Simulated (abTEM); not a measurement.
# Simulated microscope pictures of SnAs along [110]

SnAs in the cubic space group Fm3̄m; a = 5.795 Å. Multislice simulation (abTEM) with 200 keV electrons focused to a probe of 21 mrad half-angle, through 33 Å of crystal along [110], averaged over 2 snapshots of vibrating atoms. The potential is that of free atoms plus the change by bonding from a PBE density from GPAW (a 450 eV cutoff and 7 × 7 × 7 k-points). The annular bright-field detector collects from 10 to 21 mrad. Columns that are equal by symmetry are averaged. Symbols in the lower left quarter mark the atom columns.

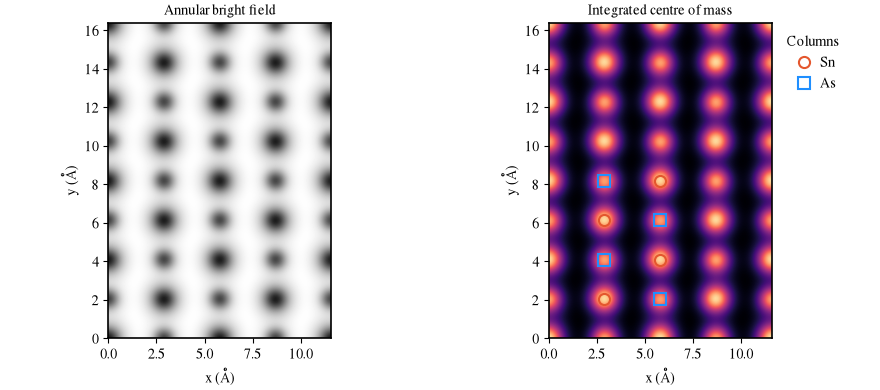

In the annular bright field atoms are dark: the Sn column lies about 46 % under the open gap and As about 39 %. The integrated centre-of-mass signal is built from the deflection of the beam and is bright on the atoms; here the Sn column is the brightest and As the faintest of the columns.

The run (abTEM, STEM image, SnAs) took 58 s on 1 thread of Arm Neoverse V2, shared host.
